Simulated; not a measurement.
**GeH6OSn: atomisation energy from a Python script**

How much energy holds GeH6OSn together? Wanted for GeH6OSn: an atomisation energy. SMILES: [GeH3][O][SnH3].

Computed with the Python package of the program. Level of theory: B3LYP+D4/def2-SVP.

### Step 1. The structure

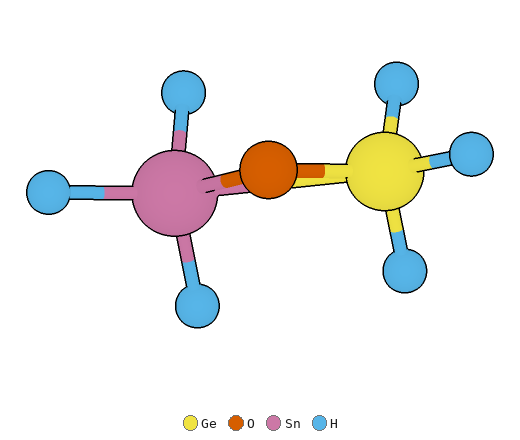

The starting structure, viewed from a chosen angle; germanium yellow, oxygen orange, tin pink, hydrogen blue.

The script holds or builds the structure itself.

### Step 2. The script

run_tae.py

```python
"""Energy to split GeH6OSn into its atoms."""

from collections import Counter
import logging
import sys

import dft as az
from ase import Atoms

logging.basicConfig(stream=sys.stdout, format="[%(levelname)s] %(message)s")
log = logging.getLogger("calc")
log.setLevel(logging.INFO)

BASIS = "def2-SVP"
FUNCTIONAL = "B3LYP"
VDW = "d4"


def total_energy(molecule, charge=0, unpaired=0):
    calc = (
        molecule.calculation()
        .basis(gaussian=BASIS)
        .functional(FUNCTIONAL, dispersion=VDW)  # level of theory
    )
    if charge:
        calc = calc.charge(charge)
    if unpaired:
        calc = calc.spin("collinear", total=unpaired)
    return calc.run(threads=1).report["free_energy_ev"]

atoms = Atoms(["Ge", "O", "Sn", "H", "H", "H", "H", "H", "H"], positions=[
    (-0.595, 0.9791, -0.8904),
    (0.9838, 0.3177, -0.684),
    (0.7467, -0.9851, 0.778),
    (-1.578, -0.0812, -1.2825),
    (-0.5972, 2.0643, -2.0613),
    (-1.0966, 1.7373, 0.4053),
    (2.3466, -1.7528, 1.1145),
    (-0.3568, -2.1845, 0.3276),
    (0.2349, -0.1412, 2.2757),
])
mol = az.Crystal.molecule_from_ase(atoms)

# Hund ground states
unpaired = {"Ge": 2, "O": 2, "Sn": 2, "H": 1}
counts = Counter(site.symbol for site in mol.cartesian_sites)
atom_energy = {s: total_energy(az.Crystal.molecule().atom(s, (0, 0, 0)), 0, unpaired[s]) for s in counts}
whole = total_energy(mol, 0, 0)
for s, e in atom_energy.items():
    log.info(f"{s:2s} x{counts[s]}  {e:14.5f} eV")
log.info(f"GeH6OSn: {whole:.5f} eV")
split = sum(counts[s] * e for s, e in atom_energy.items()) - whole
log.info(f"atomisation energy (no zero-point term): {23.060548 * split:.1f} kcal/mol, {split / sum(counts.values()):.3f} eV an atom")
```

### Step 3. Launch

Command:

```console
python run_tae.py
```

Log:

```text
[INFO] Ge x1    -56509.99329 eV
[INFO] O  x1     -2040.87461 eV
[INFO] Sn x1     -5832.00832 eV
[INFO] H  x6       -13.63995 eV
[INFO] GeH6OSn: -64488.41648 eV
[INFO] atomisation energy (no zero-point term): 546.5 kcal/mol, 2.633 eV an atom
```

Wall time 6.1 s (1 thread of Arm Neoverse V1, shared host); peak memory 0.3 GiB.

### Step 4. Run by run

From the records of these 5 runs:

```csv
run,system,unpaired or total moment,energy (eV),<S²>,SCF cycles,CPU time (s)
1,Ge,2,-56509.9933,2.00,23,0.65
2,O,2,-2040.8746,2.00,11,0.12
3,Sn,2,-5832.0083,2.00,23,0.61
4,H,1,-13.6399,0.75,6,0.05
5,GeH6OSn,not set,-64488.4165,0.00,17,4.1
```

Totals carry meaning only in balanced differences at one level of theory.

### Step 5. Summary of results

| quantity | value |
| --- | --- |
| atomisation energy, no zero point | 546.5 kcal/mol |
| runs compared | 5 |

In words: Zero-point motion and spin-orbit terms of the atoms are left out, and both would lower it. 546.5 kcal/mol from the electronic energies, without the zero-point term. Caveats:
- Total energies depend on the basis set; only differences at equal settings carry meaning.
- The geometry is a force-field or estimated start, not a minimum of this method, and the basis set is short of its limit. All parts are taken at fixed geometry, without zero-point energy.
- def2 sets replace the cores of elements past krypton by effective core potentials.
- b3lyp holds the VWN-RPA fit, as in Gaussian; the form of ORCA and Turbomole is b3lyp5.
- The spin-orbit lowering of heavy atoms is left out.
